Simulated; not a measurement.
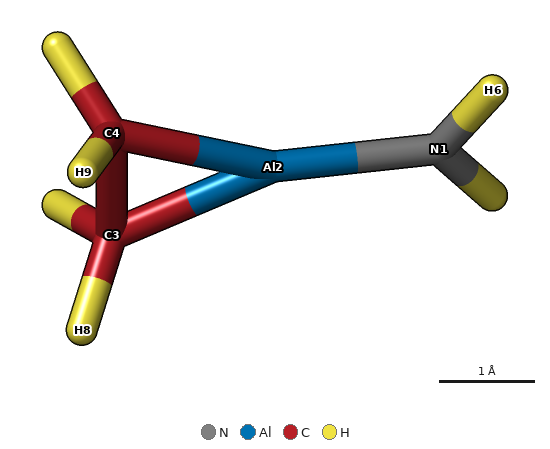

*The input geometry (stick view, seen at a tilt; atoms are numbered from 1 in the order of the input). Sticks mark near contacts.*

Bond lengths as drawn: Al–C 1.90 Å, Al–N 1.76 Å, C–C 1.61 Å, C–H 1.09 Å and H–N 1.01 Å.

## Single-point calculation, with input and output: C$_{2}$H$_{6}$AlN

The run: single-point calculation of C$_{2}$H$_{6}$AlN, SMILES [NH2][Al]1[CH2][CH2]1. Method and program: RKS SVWN5/def2-TZVPPP.

The geometry comes from this level: PBE0-D4/def2-TZVP.

**Input**
```yaml
crystal:
  periodic: [false, false, false]
  atoms:
    - {symbol: N, position_ang: [-1.656289, 1.238093, -1.040586]}
    - {symbol: Al, position_ang: [-0.397365, 0.297982, -0.253154]}
    - {symbol: C, position_ang: [0.623809, -1.263974, 0.082285]}
    - {symbol: C, position_ang: [1.042186, 0.022026, 0.949607]}
    - {symbol: H, position_ang: [-2.280284, 0.883005, -1.746181]}
    - {symbol: H, position_ang: [-1.853460, 2.206380, -0.848548]}
    - {symbol: H, position_ang: [0.247159, -2.094715, 0.677253]}
    - {symbol: H, position_ang: [1.403861, -1.617968, -0.590034]}
    - {symbol: H, position_ang: [2.050904, 0.380655, 0.749925]}
    - {symbol: H, position_ang: [0.902578, -0.102683, 2.022335]}
basis:
  gaussian: {orbitals: def2-TZVPPP}
hamiltonian: {xc: {name: SVWN5}}
output: {forces: true}
```

Command:
```bash
dft run in.yaml --threads 2 --pin off --events-out ev --progress --plain --max-ram 4352MiB
```

**Log**
```
Error: [file] can't be read: No such file or directory (os error 2)
```

**What the run reported**

| quantity | value |
| --- | --- |
| outcome | refused by the program |
| hardware | 2 threads of Intel Xeon, 15 GiB of memory available, shared host |

**Diagnosis**

The input was spoiled on purpose: basis. The program refused the input: “[file] can't be read: No such file or directory (os error 2)”

Time and hardware: the run behind this (10 atoms in its input) lasted 0.05 s of wall time on 2 threads of Intel Xeon Platinum 8488C. The machine was shared, and the program was a development build.
